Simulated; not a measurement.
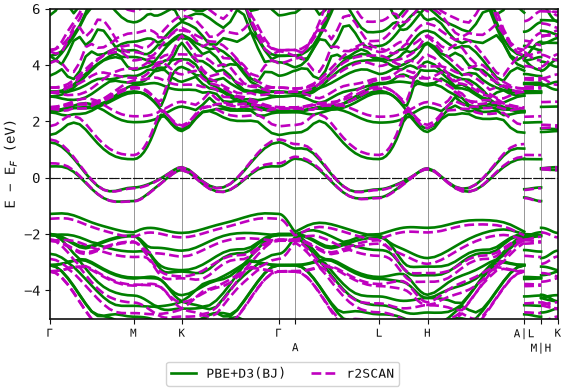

Band structures of CsTa₂S₄, space group P-6m2 (No. 187), 7 atoms in the cell, by two methods on the same cell. Each is counted from its own Fermi level.

How do the methods compare?

Both give a metal. The 3 bands that come within 1 eV of the Fermi level differ by 0.09 eV on average and by 0.33 eV at most (between H and A).

Settings. PBE+D3(BJ): DFT PBE+D3(BJ), scalar-relativistic, plane waves, PAW, no spin polarisation, 12×12×4 k mesh, 420 eV cutoff, Gaussian smearing of 0.1 eV. r2SCAN: DFT r2SCAN, scalar-relativistic, plane waves, PAW, no spin polarisation, 12×12×4 k mesh, 500 eV cutoff, Gaussian smearing of 0.1 eV.

The structure is an invented one, so it need not be a known or stable phase. Spin-orbit coupling is left out, which matters for Ta.

Wall-clock times with 7 atoms in the input: PBE+D3(BJ) single point, 7.3 min; r2SCAN single point, 11 min. They ran on one thread of AMD EPYC (Zen 3). This isn't a like-for-like benchmark. The hosts were shared with other jobs. The program was a development build.
